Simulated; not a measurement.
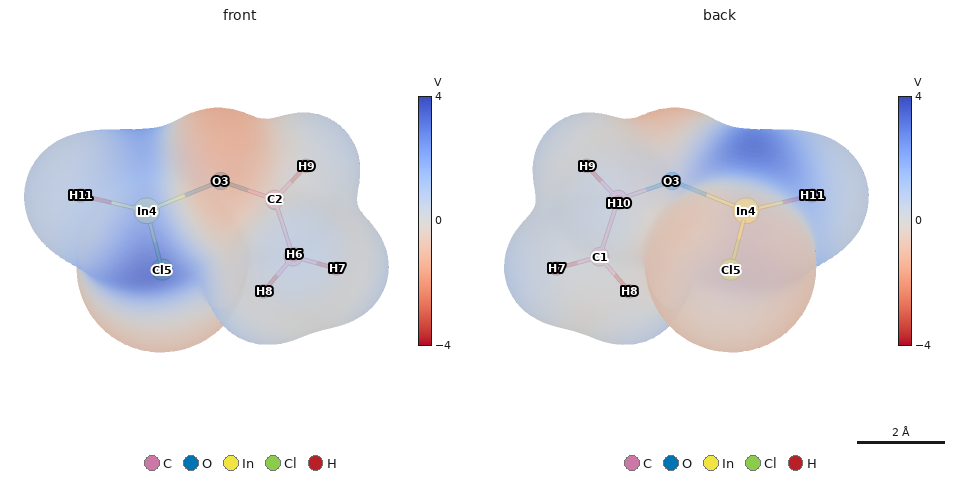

*C2H6ClInO (SMILES CC[O][InH][Cl]). The molecular electrostatic potential painted on the density surface at 0.002 e/bohr³, seen from the front and from behind; red is negative and blue positive.*

Geometry: PBE0-D4/def2-TZVP; core potentials replace the inner electrons of In.

All numbers below come from an electronic-structure code, RKS PBE0-D4/def2-TZVPP.

```yaml
atoms:
  - { symbol: C, position_ang: [-0.8419, 0.9194, 0.8083] }
  - { symbol: C, position_ang: [-0.8964, -0.4324, 0.1313] }
  - { symbol: O, position_ang: [0.2958, -1.1643, 0.3106] }
  - { symbol: In, position_ang: [1.9057, -0.8535, -0.7729] }
  - { symbol: Cl, position_ang: [1.4495, 0.6563, -2.4932] }
  - { symbol: H, position_ang: [-0.6016, 0.8069, 1.8678] }
  - { symbol: H, position_ang: [-1.8020, 1.4359, 0.7235] }
  - { symbol: H, position_ang: [-0.0813, 1.5547, 0.3432] }
  - { symbol: H, position_ang: [-1.7043, -1.0333, 0.5669] }
  - { symbol: H, position_ang: [-1.1332, -0.3001, -0.9330] }
  - { symbol: H, position_ang: [3.4097, -1.5895, -0.5522] }
```

> Which sites attract a positive test charge, and which a negative one?

A positive charge is drawn to the negative regions and a negative charge to the positive ones. The most negative region (about −1.4 V) lies over O3, the most positive (about +3.2 V) over In4. O3 is a likely acceptor of a hydrogen bond.

Time and hardware: a run of the PBE0-D4/def2-TZVPP single point behind this (11 atoms in its input) took 2.6 s of wall time on 4 threads of Intel Xeon 6975P-C. The command was `dft run in.yaml --threads 4 --pin off --events-out ev --progress --plain --max-ram 10444MiB`. The host was shared with other jobs. The program was a development build.
